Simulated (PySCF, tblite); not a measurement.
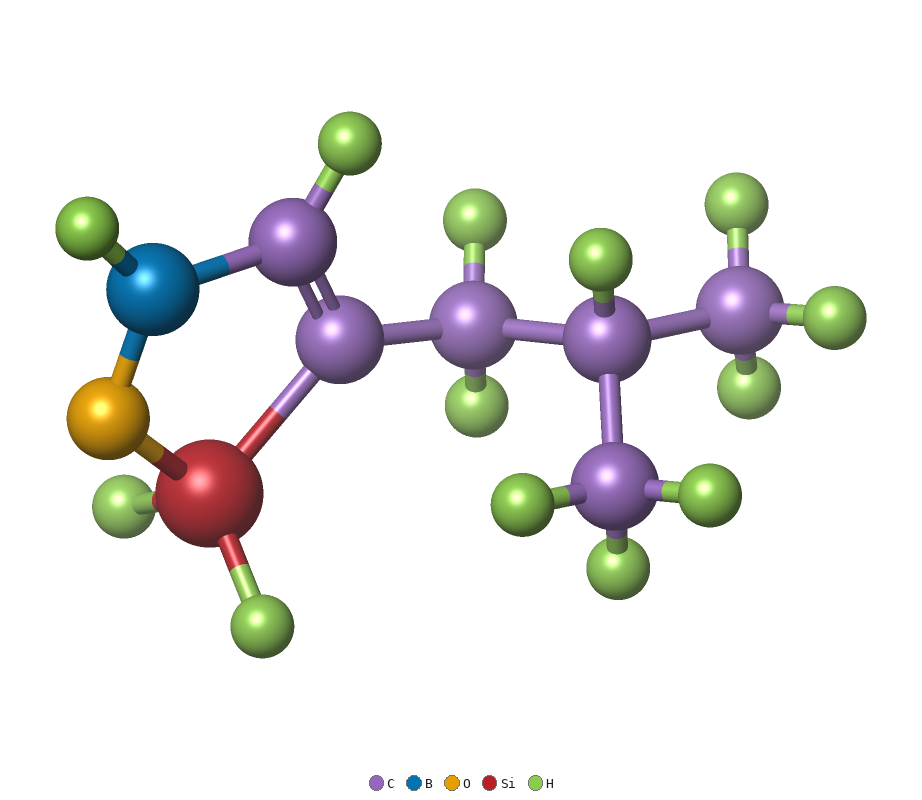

Ball-and-stick drawing of a structure.

The computed structure is the end point of a GFN2-xTB optimisation. A GFN2-xTB frequency run at this geometry shows a minimum.

Which formula does it have?

C₆H₁₃BOSi, 22 atoms: 6 carbon, 13 hydrogen, 1 boron, 1 oxygen and 1 silicon.

Give the symmetry (Schoenflies symbol).

C1.

What is its SMILES?

CC(C)CC1=CBO[SiH2]1

More results for the same structure follow; atom numbers are the same in all pictures, views and colours differ.

## Geometry

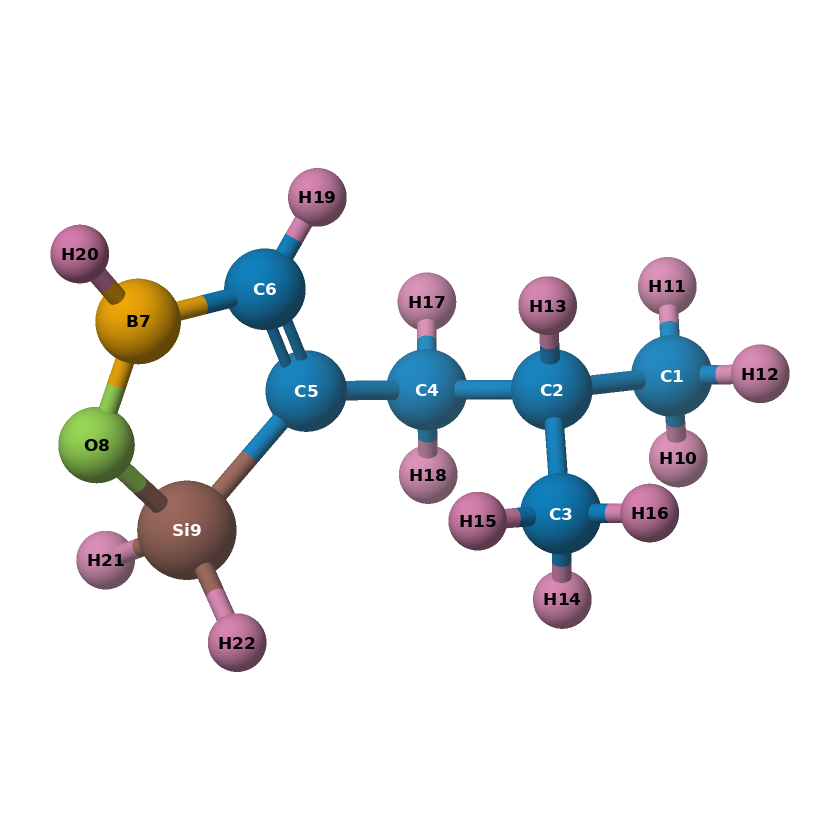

Atoms carry their numbers in the input. A GFN2-xTB frequency run at this geometry shows a minimum.

Describe the coordination of atom 8.

O8 has 2 neighbours (B7 at 1.35, Si9 at 1.65 Å); the arrangement is bent.

What is the geometry at C4?

C4 has 4 neighbours (C2 at 1.54, C5 at 1.50, H17 at 1.09, H18 at 1.09 Å); the arrangement is tetrahedral.

How are the neighbours of atom 2 arranged?

C2 has 4 neighbours (C1 at 1.53, C3 at 1.53, C4 at 1.54, H13 at 1.10 Å); the arrangement is tetrahedral.

Describe the coordination of atom 5.

C5 has 3 neighbours (C4 at 1.50, C6 at 1.35, Si9 at 1.90 Å); the arrangement is trigonal planar.

What is the dihedral angle C5–C6–B7–O8?

0° in size, that is syn (eclipsed).

## Electronic properties

A GFN2-xTB frequency run at this geometry shows a minimum. Properties computed with PBE0/pcSseg-1, gas phase (PySCF 2.14.0).

Give the dipole moment at this level.

2.50 D.

What is the HOMO energy (Kohn–Sham orbital)?

−7.68 eV.

Give the HOMO–LUMO gap at this level.

6.25 eV.

## NMR shielding

The questions are on isotropic NMR shieldings of the C atoms. A GFN2-xTB frequency run at this geometry shows a minimum. Method: GIAO PBE0/pcSseg-1 NMR shielding, non-relativistic, gas phase (PySCF 2.14.0).

List the isotropic NMR shieldings of the C atoms.

```csv
atom,σ (ppm)
C1,160.4
C2,148.1
C3,163.3
C4,142.1
C5,−2.7
C6,28.9
```

## Ring current

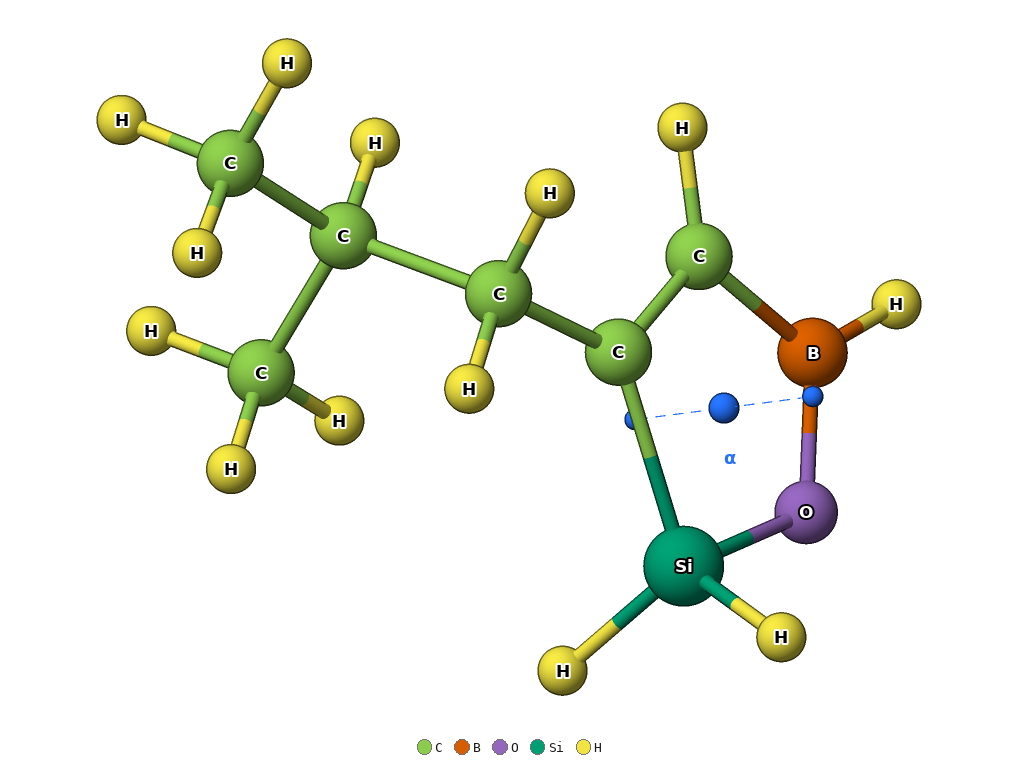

The small points mark where nucleus-independent chemical shifts (NICS) were computed: at the centre of each lettered ring and 1 Å above and below it. A GFN2-xTB frequency run at this geometry shows a minimum. Level of theory: GIAO PBE0/pcSseg-1 NMR shielding, non-relativistic, gas phase (PySCF 2.14.0).

Give NICS(0), NICS(1) and the out-of-plane component NICS(1)zz for each ring (means of the two sides).

```
ring  members  NICS(0)  NICS(1)  NICS(1)zz
   α   C2BOSi     −1.4     −3.2       −2.4
```

Values in ppm.

What do the values say about the ring currents?

Ring α: weak, as in a non-aromatic ring. NICS is one index among several.

The geometry is semi-empirical. Around B, Si such bond lengths and angles can be off by a tenth of an ångström or more and by several degrees, and values that hang on the shape move with them.

Wall times with 22 atoms in the input: PBE0/pcSseg-1 NMR shielding in PySCF, 56 s, on one thread of Arm Neoverse V1. Time covers all that its run computed. The hosts were shared, so the times are rough.
